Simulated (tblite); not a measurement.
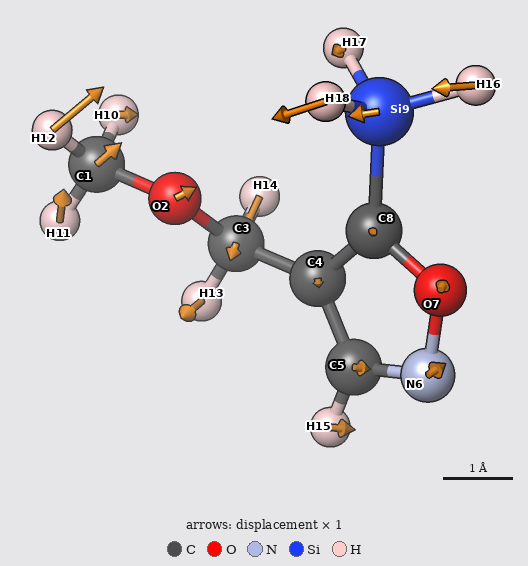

A relaxation of C₅H₉NO₂Si. The starting structure is drawn; orange arrows show the displacements, at their true length. The two geometries are superimposed by the best rigid fit.

A ball-and-stick model, seen at a tilt.

Computed with GFN2-xTB geometry optimisation, gas phase in tblite 0.8.0. 

> Atoms of which element are displaced furthest, and by how much?

Hydrogen: up to 1.00 Å, against 0.52 Å for carbon.

> What happened in the run?

The largest move after the best rigid fit is that of H12, 1.00 Å. Largest moves by element: H 1.00 Å, C 0.52 Å, Si 0.49 Å, N 0.41 Å, O 0.37 Å. Among the contacts that change: O7–C8 1.376 → 1.338 Å, C1–O2 1.435 → 1.403 Å, C5–N6 1.332 → 1.305 Å, Si9–H16 1.491 → 1.467 Å. Among the angles between lasting bonds that change: C4–C8–Si9 135.5° → 129.8°, C8–Si9–H16 110.5° → 105.1°, O7–C8–Si9 117.0° → 121.9°. Among other motions, torsion angles change about C3–C4 by about 35°, C8–Si9 by about 25°. Over 117 geometry steps the energy falls by 0.235 eV.

Time and hardware: the GFN2-xTB geometry optimisation behind this (18 atoms in its input) took 0.89 s of wall time on one thread of Arm Neoverse V1, with a peak memory of 0.17 GiB. The host was shared, so the time is rough.
